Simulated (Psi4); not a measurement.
**RbLi (SMILES [Li][Rb]) at CCSD(T)/def2-QZVP (core potential, sweep point 5)**

Aim: the vertical singlet–triplet gap of RbLi at CCSD(T)/def2-QZVP (core potential, sweep point 5), from 2 runs. Input form: a Python script.

The calculation is run with Psi4 1.11.

### Step 1. The system as given

RbLi has 2 atoms, charge 0, and is taken as a singlet. As SMILES, `[Li][Rb]`. The shape is that of a PBE0-D4/def2-TZVP optimisation.

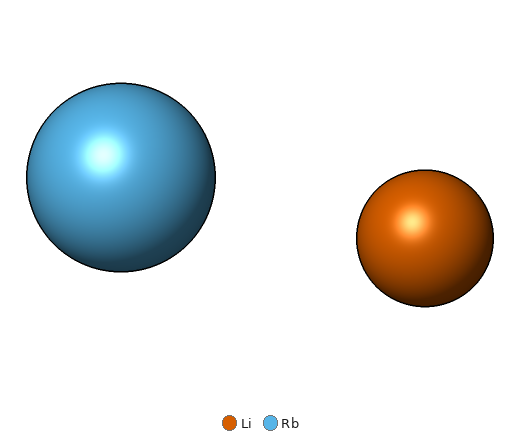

Viewed from a chosen angle; lithium orange, rubidium blue.

### Step 2. The energy at CCSD(T)/def2-QZVP (core potential, sweep point 5)

The input, calc.py:

```python
import psi4

psi4.set_memory('1600 MB')
psi4.set_num_threads(1)
psi4.core.set_output_file('psi4.out', False)

m = psi4.geometry("""
Li     0.000000     0.000000    -0.201360
Rb     0.000000     0.000000     3.351730
units angstrom
symmetry c1
""")

psi4.set_options({
    'reference': 'rhf',
    'puream': True,
    'scf_type': 'pk',
    'num_frozen_docc': 0,
})

energy_value, wavefunction = psi4.energy("ccsd(t)/def2-QZVP", return_wfn=True)
print(f'total energy {energy_value:.8f} hartree = {energy_value * 27.211386:.5f} eV')
for k, v in sorted(psi4.core.scalar_variables().items()):
    print(f'{k:45s} {v:18.10f}')
```

The run is started by

```
python calc.py
```

psi4.out:

```text
[...]
    !!!  WARNING: ECP capability is in beta. Please check occupations closely.  !!!
[...]
  Running in c1 symmetry.
[...]
  Nuclear repulsion =    4.021227913756759
[...]
  Multiplicity = 1
[...]
  Nalpha       = 6
  Nbeta        = 6
[...]
    Number of basis functions: 84
[...]
   @RHF iter   1:   -31.16665743234887   -5.99574e-01   2.24278e-03 ADIIS/DIIS
[...]
   @RHF iter  10:   -31.23394321249212   -1.27898e-11   3.44016e-09 DIIS
[...]
    Orbital Energies [Eh]
    ---------------------
    Doubly Occupied:
       1A     -2.439288     2A     -1.577790     3A     -0.810267
       4A     -0.810267     5A     -0.808920     6A     -0.147425
[...]
  @RHF Final Energy:   -31.23394321249212
   => Energetics <=
    Nuclear Repulsion Energy =              4.0212279137567588
    One-Electron Energy =                 -57.3224269147886929
    Two-Electron Energy =                  22.0672557885398106
    Total Energy =                        -31.2339432124921217
[...]
 Multipole Moments:
 ------------------------------------------------------------------------------------
     Multipole            Electronic (a.u.)      Nuclear  (a.u.)        Total (a.u.)
 ------------------------------------------------------------------------------------
 L = 1.  Multiply by 2.5417464519 to convert [e a0] to [Debye]
 Dipole X            :         -0.0000000            0.0000000           -0.0000000
 Dipole Y            :          0.0000000            0.0000000            0.0000000
 Dipole Z            :         16.0133197          -13.9937500            2.0195696
 Magnitude           :                                                    2.0195696
[...]
      * MP2 total energy                      =  -31.440397773386596
[...]
      * CCSD total energy                     =  -31.464478332934778
[...]
      * CCSD(T) total energy                  =  -31.469389950189576
```

Standard output:

```text
total energy -31.46938995 hartree = -856.32572 eV
(T) CORRECTION ENERGY                              -0.0049116173
CC D1 DIAGNOSTIC                                    0.0571162670
CC D2 DIAGNOSTIC                                    0.3101066081
CC NEW D1 DIAGNOSTIC                                0.0571162670
CC T1 DIAGNOSTIC                                    0.0166876475
CCSD CORRELATION ENERGY                            -0.2305351204
CCSD DOUBLES ENERGY                                -0.2305351204
CCSD ITERATIONS                                    17.0000000000
CCSD OPPOSITE-SPIN CORRELATION ENERGY              -0.1895021141
CCSD SAME-SPIN CORRELATION ENERGY                  -0.0410330064
CCSD SINGLES ENERGY                                 0.0000000000
CCSD TOTAL ENERGY                                 -31.4644783329
CCSD(T) CORRELATION ENERGY                         -0.2354467377
CCSD(T) TOTAL ENERGY                              -31.4693899502
CURRENT CORRELATION ENERGY                         -0.2354467377
CURRENT ENERGY                                    -31.4693899502
CURRENT REFERENCE ENERGY                          -31.2339432125
DD SOLVATION ENERGY                                 0.0000000000
HF KINETIC ENERGY                                  15.0367707127
HF POTENTIAL ENERGY                               -46.2707139252
HF TOTAL ENERGY                                   -31.2339432125
HF VIRIAL RATIO                                     3.0771709438
MP2 CORRELATION ENERGY                             -0.2064545609
MP2 DOUBLES ENERGY                                 -0.2064545609
MP2 OPPOSITE-SPIN CORRELATION ENERGY               -0.1646743786
MP2 SAME-SPIN CORRELATION ENERGY                   -0.0417801823
MP2 SINGLES ENERGY                                 -0.0000000000
MP2 TOTAL ENERGY                                  -31.4403977734
NUCLEAR REPULSION ENERGY                            4.0212279138
ONE-ELECTRON ENERGY                               -57.3224269148
PCM POLARIZATION ENERGY                             0.0000000000
PE ENERGY                                           0.0000000000
SCF ITERATION ENERGY                              -31.2339432125
SCF ITERATIONS                                     10.0000000000
SCF TOTAL ENERGY                                  -31.2339432125
TWO-ELECTRON ENERGY                                22.0672557885
```

Wall time 18 s (1 thread of Intel Xeon at 2.70GHz, shared host); peak memory 0.82 GiB.

### Step 3. The triplet, same level

The input, calc.py:

```python
import psi4

psi4.set_memory('1600 MB')
psi4.set_num_threads(1)
psi4.set_output_file('lirb.out', False)

mol = psi4.geometry("""
0 3
Li     0.000000     0.000000    -0.201360
Rb     0.000000     0.000000     3.351730
units angstrom
symmetry c1
""")

options = {'reference': 'uhf', 'puream': True, 'scf_type': 'pk', 'num_frozen_docc': 0, 'maxiter': 100}
psi4.set_options(options)

e = psi4.energy("ccsd(t)/def2-QZVP", molecule=mol)
print(f'ccsd(t)/def2-QZVP energy: {e:.10f} Eh')
for k, v in sorted(psi4.core.scalar_variables().items()):
    print(f'{k:45s} {v:18.10f}')
```

The run is started by

```
python calc.py
```

lirb.out:

```text
[...]
    !!!  WARNING: ECP capability is in beta. Please check occupations closely.  !!!
[...]
  Running in c1 symmetry.
[...]
  Nuclear repulsion =    4.021227913756759
[...]
  Multiplicity = 3
[...]
  Nalpha       = 7
  Nbeta        = 5
[...]
    Number of basis functions: 84
[...]
   @UHF iter   1:   -31.20411089511842   -6.37027e-01   1.82775e-03 ADIIS/DIIS
[...]
   @UHF iter  13:   -31.22408104088445   -1.44595e-11   6.39168e-09 DIIS
[...]
   @S^2 Observed:                2.000424904E+00
[...]
    Orbital Energies [Eh]
    ---------------------
    Alpha Occupied:
       1A     -2.490430     2A     -1.584412     3A     -0.816906
       4A     -0.814654     5A     -0.814654     6A     -0.226938
       7A     -0.126981
    Alpha Virtual:
       8A      0.003626     9A      0.003626    10A      0.008856
      11A      0.023797    12A      0.023797    13A      0.025695
      14A      0.028413    15A      0.028413    16A      0.036183
      17A      0.044613    18A      0.044613    19A      0.051914
      20A      0.076507    21A      0.076507    22A      0.085158
      23A      0.086994    24A      0.086994    25A      0.088121
[...]
  @UHF Final Energy:   -31.22408104088445
   => Energetics <=
    Nuclear Repulsion Energy =              4.0212279137567588
    One-Electron Energy =                 -57.1267646834256482
    Two-Electron Energy =                  21.8814557287844380
    Total Energy =                        -31.2240810408844496
  UHF NO Occupations:
  HONO-2 :    5  A 1.9999186
  HONO-1 :    6  A 1.0000000
[...]
 Multipole Moments:
 ------------------------------------------------------------------------------------
     Multipole            Electronic (a.u.)      Nuclear  (a.u.)        Total (a.u.)
 ------------------------------------------------------------------------------------
 L = 1.  Multiply by 2.5417464519 to convert [e a0] to [Debye]
 Dipole X            :          0.0000015            0.0000000            0.0000015
 Dipole Y            :         -0.0000042            0.0000000           -0.0000042
 Dipole Z            :         13.8195822          -13.9937500           -0.1741679
 Magnitude           :                                                    0.1741679
[...]
      * MP2 total energy                      =  -31.414416107701570
[...]
      * CCSD total energy                     =  -31.433249436201972
[...]
      * CCSD(T) total energy                     =  -31.437145519256664
```

Run time: 55 s. Hardware: 1 thread of Intel Xeon at 2.70GHz, shared host; peak memory 0.83 GiB.

### Step 4. Summary of results

At CCSD(T)/def2-QZVP (core potential, sweep point 5):

```
                                                           quantity         value
                                              singlet: total energy  -31.46939 Eh
                       singlet: HOMO energy (Hartree–Fock orbitals)      -4.01 eV
                       singlet: LUMO energy (Hartree–Fock orbitals)      -0.06 eV
                     singlet: HOMO–LUMO gap (Hartree–Fock orbitals)       3.95 eV
                                        singlet: correlation energy    -235.4 mEh
                                            singlet: (T) correction     -4.91 mEh
                                             singlet: T1 diagnostic         0.017
                                              triplet: total energy  -31.43715 Eh
triplet: HOMO energy (Hartree–Fock orbitals) (highest over α and β)      -3.46 eV
 triplet: LUMO energy (Hartree–Fock orbitals) (lowest over α and β)      -0.01 eV
                                        triplet: correlation energy    -213.1 mEh
                                            triplet: (T) correction     -3.90 mEh
                         triplet: ⟨S²⟩ of the reference determinant         2.000
                                             triplet: T1 diagnostic         0.024
                   vertical energy of the triplet above the singlet      0.877 eV
```

**Reading.** At this shape the triplet lies 0.88 eV (84.7 kJ/mol) above the singlet. The triples (singlet) make up 2.1 % of the correlation energy. The triples (triplet) make up 1.8 % of the correlation energy.
